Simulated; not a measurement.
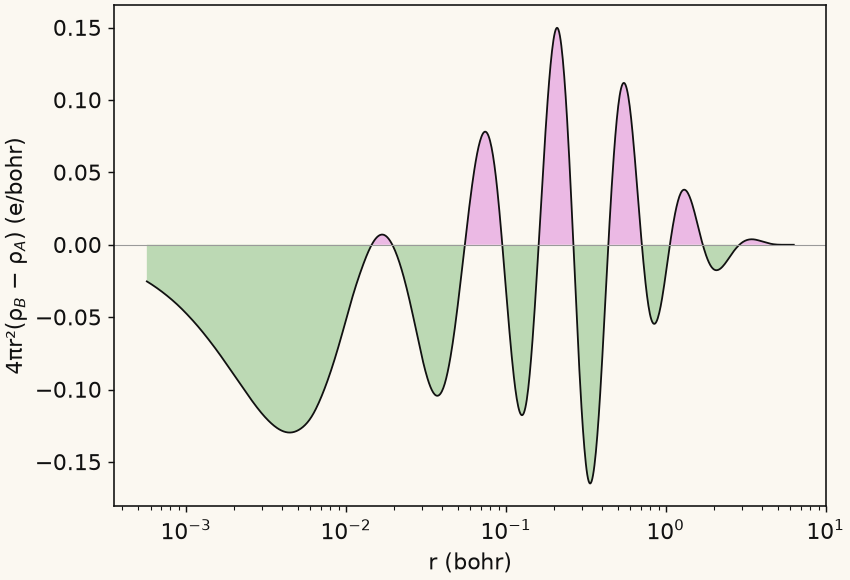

The radium ion Ra³⁺ in [Xe] 4f14 5d10 6s2 6p5 (high spin) was computed by two methods: BP86; LDA (Perdew-Wang). Both runs are scalar-relativistic, spin-polarised and spherical. Computed with the in-house radial solver.

The plot shows the radial density of run B less that of run A; on the logarithmic r axis, areas aren't charges.

A is BP86 and B is LDA (Perdew-Wang).

Where does the charge move between the methods?

Answer. B holds 0.050 electrons more than A where the difference is positive (most at r = 0.21 bohr) and as many fewer where it is negative (most at r = 0.34 bohr), out of 85 electrons.

Time and hardware: of two timed runs behind this, the shorter took 0.41 s of wall time and the longer 0.42 s, on one thread (processor not recorded).
